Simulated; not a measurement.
# RuAl/MgO/TaN, plane by plane

A film of MgO between RuAl and TaN, with empty space beyond the electrodes. The atoms were relaxed with PBE.

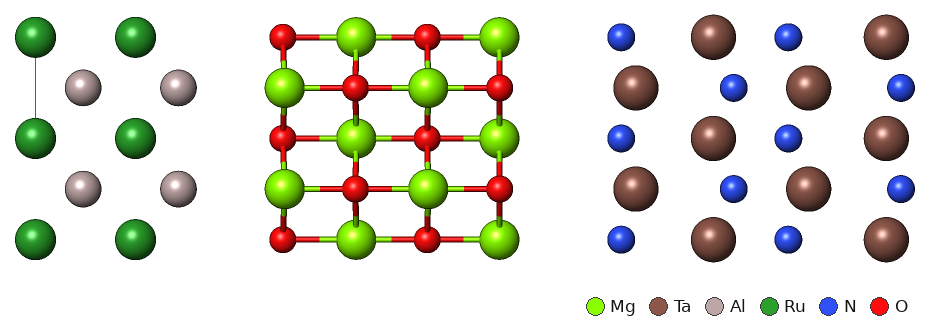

MgO has the rock-salt structure here. Left to right the picture shows four planes of RuAl, four planes that hold Mg and O, and four planes of TaN. From its first to its last plane the MgO film measures 6.40 Å. Next to it the electrodes' nearest planes stand 3.12 Å away on the left and 3.83 Å on the right. To share one net in the plane, the materials are stretched (+) or compressed (−) along the interface: RuAl by +0.1 %, MgO by −0.1 % and TaN by −3.9 %.

| plane | atoms | distance to the next (Å) |
| --- | --- | --- |
| 1 | 1 Ru | 1.41 |
| 2 | 1 Al | 1.56 |
| 3 | 1 Ru | 1.27 |
| 4 | 1 Al | 3.12 |
| 5 | 1 O and 1 Mg | 2.14 |
| 6 | 1 O and 1 Mg | 2.13 |
| 7 | 1 O and 1 Mg | 2.13 |
| 8 | 1 O and 1 Mg | 3.83 |
| 9 | 1 N and 1 Ta | 2.82 |
| 10 | 1 N and 1 Ta | 2.22 |
| 11 | 1 N and 1 Ta | 2.82 |
| 12 | 1 N and 1 Ta |  |

Cost of the run (relaxation of atoms, PBE, Mg2Ta2AlRuN2O2, 20 atoms, k-mesh 8×8×1, cutoff 420 eV): 8 min of wall time on 4 threads of Arm Neoverse V1, shared host.
